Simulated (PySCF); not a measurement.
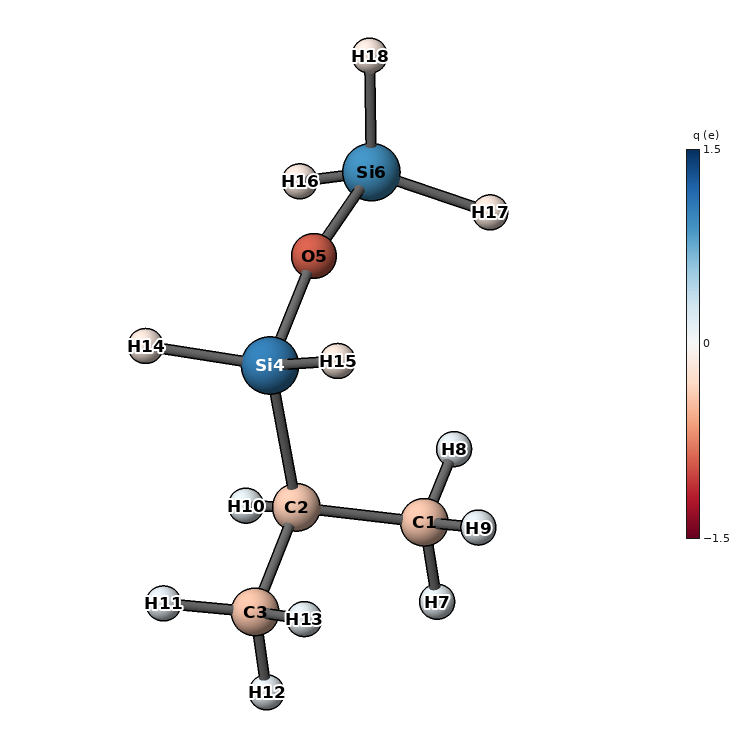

Atoms are coloured by their IAO charges. The computed structure is the end point of a GFN2-xTB optimisation. No frequency run is at hand to confirm it as a minimum. Level of theory: PBE0/pcSseg-1, gas phase (PySCF 2.14.0).

Give the IAO charges atom by atom.

| atom | value (e) |
| --- | --- |
| C1 | −0.41 |
| C2 | −0.39 |
| C3 | −0.41 |
| Si4 | 1.01 |
| O5 | −0.89 |
| Si6 | 0.89 |
| H7 | 0.14 |
| H8 | 0.14 |
| H9 | 0.13 |
| H10 | 0.14 |
| H11 | 0.14 |
| H12 | 0.14 |
| H13 | 0.13 |
| H14 | −0.15 |
| H15 | −0.16 |
| H16 | −0.15 |
| H17 | −0.15 |
| H18 | −0.14 |

The geometry is semi-empirical. Around Si such bond lengths and angles can be off by a tenth of an ångström or more and by several degrees, and values that hang on the shape move with them.

Run time: the PBE0/pcSseg-1 NMR shielding run behind this (18 atoms in its input) needed 44 s on one thread of Arm Neoverse N1, with a peak memory of 0.81 GiB. The host was shared with other jobs, which can slow a run.
